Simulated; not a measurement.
# Which axis? Three views of SrZrO₃

SrZrO₃ (space group R3̄c, No. 167), with a = 5.764 Å and c = 13.942 Å. This is the relaxed structure, by LDA.

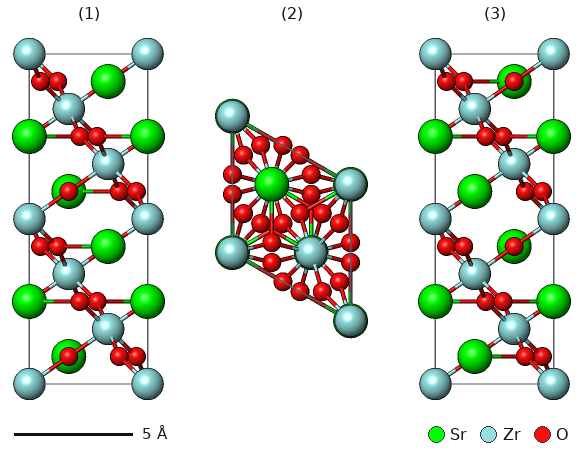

## Questions

1. Which panel looks down c?

## Answers

1. Panel (2). Down c the outline of a hexagonal cell is a rhombus with angles of 60° and 120°, 5.76 Å on a side. The other two show rectangles of 4.99 by 13.94 Å, since a and b make an angle of 120° and so one of them is seen foreshortened.

Atoms that lie behind one another merge in such a view: the 50 balls drawn show at 30 places down a, 30 places down b and 28 places down c.

The structure was constructed for the calculation and doesn't come from an experiment.

Measured cost: 3.9 s on 4 threads of Intel Xeon 6975P-C (Granite Rapids), shared host (cell relaxation, LDA, SrZrO3, 10 atoms, k-mesh 6×6×6, cutoff 420 eV).
